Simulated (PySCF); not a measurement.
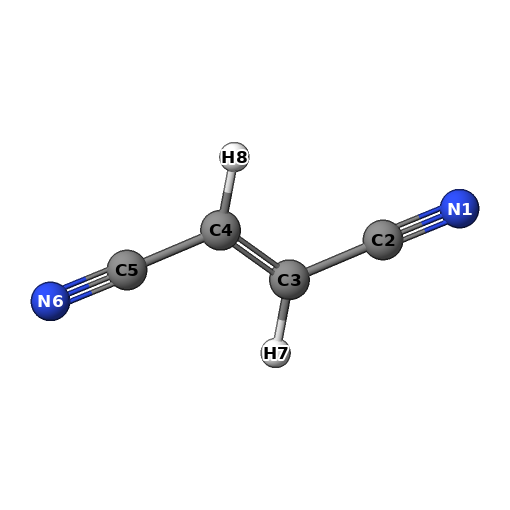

Computed geometry: PBE0-D3(BJ)/def2-SVP optimisation. No frequency run is at hand to confirm it as a minimum. Electric field gradients from the ground-state density, BHandHLYP/pcJ-1 (PySCF 2.14.0), non-relativistic apart from any core potentials.

Give the largest field-gradient component, the quadrupole coupling constant and the asymmetry for 14N at N1 (Q = 20.44 mb), 2H at H7 (Q = 2.86 mb).

```tsv
atom	V_zz (a.u.)	e²qQ/h (MHz)	η
N1	−1.029	−4.94	0.02
H7	0.280	0.188	0.10
```

Time and hardware: the BHandHLYP/pcJ-1 indirect spin-spin coupling run behind this (8 atoms in its input) took 26 s (wall time) on one thread (processor not recorded).
